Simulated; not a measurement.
# States layer by layer in Y/W(100)

The density of states of Y/W(100), projected onto the atoms of each layer (PBE, 5 × 5 k-points in the plane). Symbols along the top name the layers, the dashed line is the Fermi level. The brightest or darkest 1 % of values share one colour.

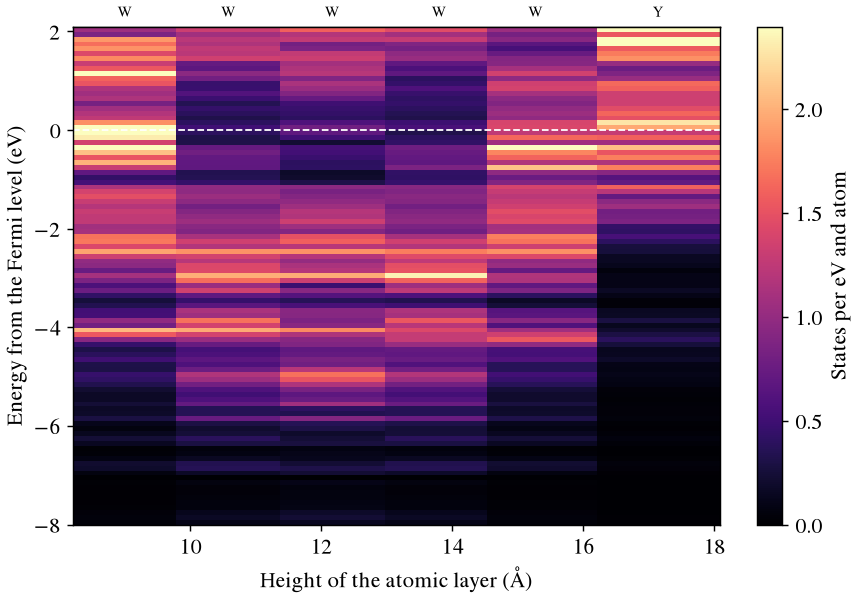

Within 1 eV of the Fermi level several layers, among them the W one at 9.0 Å, have the most states, 1.55 per eV and atom, and the W layers at 10.6 and 13.8 Å the fewest, 0.49. There is one Y atom to 39.9 Å² of surface. Y sits on the upper face alone, in hollows; whether it would rather sit elsewhere isn't told here. The lower face is bare. Only some of the empty bands were computed, so the map stops below the last of them and may lack states near its top. Spin–orbit coupling is left out.

Cost of the run (relaxation of atoms and DOS, PBE, YW20, 21 atoms, k-mesh 5×5×1, cutoff 420 eV): 8.4 min of wall time on 4 threads of Intel Xeon Platinum 8259CL at 2.50GHz (Skylake/Cascade Lake), shared host.
